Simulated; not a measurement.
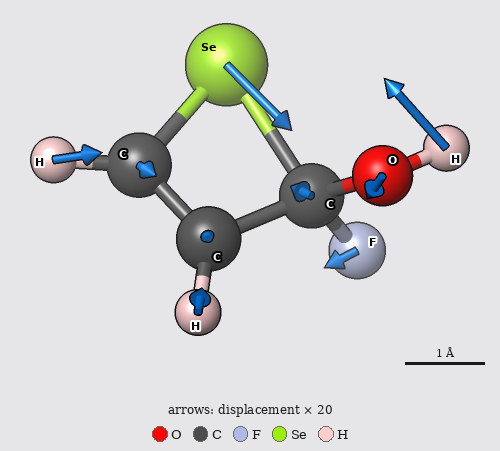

A relaxation of C3H3FOSe. The starting structure is drawn; blue arrows show the displacements, magnified 20 times. The two geometries are superimposed by the best rigid fit.

The picture is a ball-and-stick view, seen at a tilt.

The start comes from PBE-D4/def2-SVP.

All numbers below come from RKS PBE0-D4/def2-TZVP. (force threshold 0.005 eV/Å; at most 150 steps)

Q: Describe the change and its energy.

A: The largest moves after the best rigid fit, 0.062 Å, are those of Se and H atoms. Largest moves by element: Se 0.062 Å, H 0.062 Å, O 0.026 Å, F 0.025 Å, C 0.021 Å. Among the contacts that change: C–Se 2.142 → 2.064 Å, C–C 1.350 → 1.328 Å, C–H 1.100 → 1.081 Å, H–O 0.979 → 0.964 Å. After 7 geometry steps the energy has fallen by 0.066 eV. The largest force component goes from 0.77 to 0.0033 eV/Å.

Run time: the PBE0-D4/def2-TZVP relaxation behind this (9 atoms in its input) took 14 s of wall time on 4 threads of AMD EPYC 9R45. The host was shared, so the time is rough. The program was a development build.
